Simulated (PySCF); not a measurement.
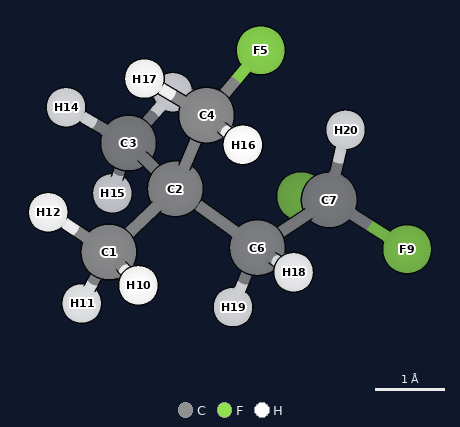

This is the input geometry for a relaxation of C₆H₁₁F₃. The picture is a ball-and-stick view, seen at a tilt.

The start comes from GFN2-xTB. Its atoms were then displaced at random by about 0.01 Å.

Method: PBE0-D3(BJ)/def2-SVP geometry optimisation, gas phase in PySCF.

```xyz
20

C    -1.7491   -0.2292   -0.7272
C    -0.4683    0.0520    0.0242
C    -0.2361    1.5602    0.1233
C    -0.5949   -0.5384    1.4269
F     0.4405   -0.2722    2.2358
C     0.6687   -0.6368   -0.7469
C     2.0949   -0.3569   -0.2540
F     2.5496    0.8465   -0.7165
F     2.9352   -1.2762   -0.7519
H    -1.9586   -1.2732   -0.8178
H    -1.7260    0.2252   -1.7181
H    -2.6047    0.2469   -0.2031
H     0.6204    1.7822    0.7462
H    -1.0975    2.0568    0.5786
H    -0.0429    1.9770   -0.8518
H    -0.7184   -1.6175    1.4014
H    -1.5034   -0.1028    1.9248
H     0.5265   -1.7186   -0.6929
H     0.6287   -0.3487   -1.7918
H     2.1845   -0.3609    0.8409
```

Q: Where does the relaxation end?

A: The largest move after the best rigid fit is that of H20, 0.42 Å. By element the largest moves are H 0.42 Å, F 0.41 Å, C 0.11 Å. Among the contacts that change: C4–F5 1.341 → 1.378 Å, C1–H10 1.069 → 1.102 Å, C6–C7 1.535 → 1.510 Å, C4–H17 1.124 → 1.104 Å. Among the angles between lasting bonds that change: C2–C4–F5 114.4° → 111.7°, C2–C6–C7 116.4° → 118.7°, H11–C1–H12 105.5° → 107.6°. The energy falls by 3.38 kcal/mol in 12 geometry steps.

The structure at the end:

```xyz
20

C    -1.7603   -0.2525   -0.7039
C    -0.4563    0.0844    0.0246
C    -0.2772    1.6026    0.0846
C    -0.5814   -0.4690    1.4392
F     0.5200   -0.1580    2.2072
C     0.6901   -0.6034   -0.7364
C     2.0987   -0.4601   -0.2111
F     2.5267    0.8236   -0.3099
F     2.9205   -1.2124   -0.9858
H    -1.9323   -1.3399   -0.7509
H    -1.7308    0.1259   -1.7366
H    -2.6257    0.2097   -0.2039
H     0.5952    1.8818    0.6882
H    -1.1694    2.0740    0.5262
H    -0.1370    2.0186   -0.9245
H    -0.6885   -1.5682    1.4215
H    -1.4693   -0.0401    1.9346
H     0.4891   -1.6863   -0.7909
H     0.7130   -0.2365   -1.7765
H     2.2241   -0.7788    0.8344
```

After the run, drawn alike:

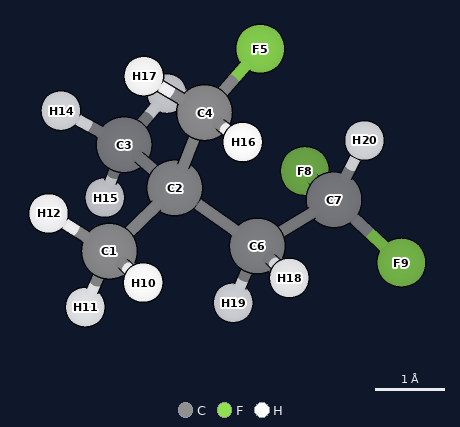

Run time: the PBE0-D3(BJ)/def2-SVP geometry optimisation behind this (20 atoms in its input) took 6.2 min of wall time on one thread of Arm Neoverse N1, with a peak memory of 0.76 GiB. The host was shared, so the time is rough.
